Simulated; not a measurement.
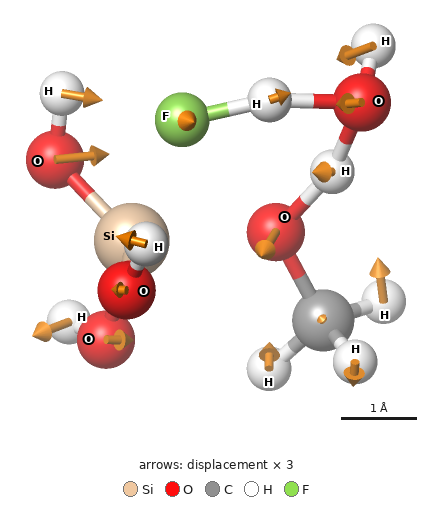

A saddle-point search of CH9FO5Si (coarse preliminary run). The starting structure is drawn; orange arrows show the displacements, magnified 3 times. The two geometries are superimposed by the best rigid fit.

A ball-and-stick model, seen at a tilt.

The reaction that was planned forms Si1–F8, H7–O10, O2–H9 and breaks Si1–O2, H7–F8, H9–O10 (atoms numbered from 1 in input order).

All numbers below come from an electronic-structure code, RKS PBE0-D4/def2-SVP.

The input:
```yaml
crystal:
  periodic: [false, false, false]
  atoms:
    - {symbol: Si, position_ang: [0.703020, 0.886704, 0.601844]}
    - {symbol: O, position_ang: [-0.012944, -0.815587, -0.320725]}
    - {symbol: C, position_ang: [0.731967, -1.372712, -1.380380]}
    - {symbol: O, position_ang: [2.279631, 0.506103, 0.263697]}
    - {symbol: O, position_ang: [0.520278, 2.219564, -0.339724]}
    - {symbol: O, position_ang: [0.747253, 0.784976, 2.250694]}
    - {symbol: H, position_ang: [-2.052598, 0.362899, 0.326427]}
    - {symbol: F, position_ang: [-1.270507, 1.066220, 0.910835]}
    - {symbol: H, position_ang: [-1.276247, -0.848081, -0.492345]}
    - {symbol: O, position_ang: [-2.517923, -0.568680, -0.401085]}
    - {symbol: H, position_ang: [1.803809, -1.278243, -1.163802]}
    - {symbol: H, position_ang: [0.472494, -2.439259, -1.484506]}
    - {symbol: H, position_ang: [0.526200, -0.863018, -2.338296]}
    - {symbol: H, position_ang: [2.724424, 0.127025, 1.027655]}
    - {symbol: H, position_ang: [-0.385600, 2.543212, -0.337299]}
    - {symbol: H, position_ang: [-0.115087, 0.906113, 2.660161]}
    - {symbol: H, position_ang: [-2.878170, -1.217136, 0.216948]}
basis:
  gaussian: {orbitals: def2-SVP}
hamiltonian: {xc: pbe0, dispersion: d4}
saddle:
  f_tol: 0.04
  max_steps: 70
  order_check: false
  mode_guess:
    - [-0.6372, 0.9141, 0.6010]
    - [-1.3374, -0.8501, -0.5815]
    - [0.0000, 0.0000, 0.0000]
    - [0.0000, 0.0000, 0.0000]
    - [0.0000, 0.0000, 0.0000]
    - [0.0000, 0.0000, 0.0000]
    - [-1.0163, -1.3179, -1.0584]
    - [1.6340, 0.4950, 0.3316]
    - [1.9637, -0.1935, 0.0630]
    - [-0.6068, 0.9523, 0.6442]
    - [0.0000, 0.0000, 0.0000]
    - [0.0000, 0.0000, 0.0000]
    - [0.0000, 0.0000, 0.0000]
    - [0.0000, 0.0000, 0.0000]
    - [0.0000, 0.0000, 0.0000]
    - [0.0000, 0.0000, 0.0000]
    - [0.0000, 0.0000, 0.0000]
```

> What happened in the run?

The search converged after 28 steps with a largest force component of 0.0051 eV/Å and a curvature of −4.11 eV/Å² along the mode that it followed. O2 moves most after the best rigid fit: 0.29 Å. Largest moves by element: O 0.29 Å, H 0.26 Å, Si 0.17 Å, F 0.13 Å, C 0.03 Å. Some distances before and after: Si1–O2 2.064 → 1.759 Å, Si1–C3 3.006 → 2.813 Å, H7–O10 1.270 → 1.098 Å, H9–O10 1.276 → 1.140 Å. Among the angles between lasting bonds that change: H7–O10–H9 81.1° → 85.5°, O5–Si1–O6 128.7° → 124.5°, H9–O10–H17 105.2° → 107.8°. Among other motions, groups turn about Si1–O4 by about 30°, O2–C3 by about 20°.

Timing: the run behind this (17 atoms in its input) took 2.9 min of wall time on one NVIDIA H100 GPU, with 2 threads (processor not recorded). The GPU was shared, so the time is rough. The program was a development build.
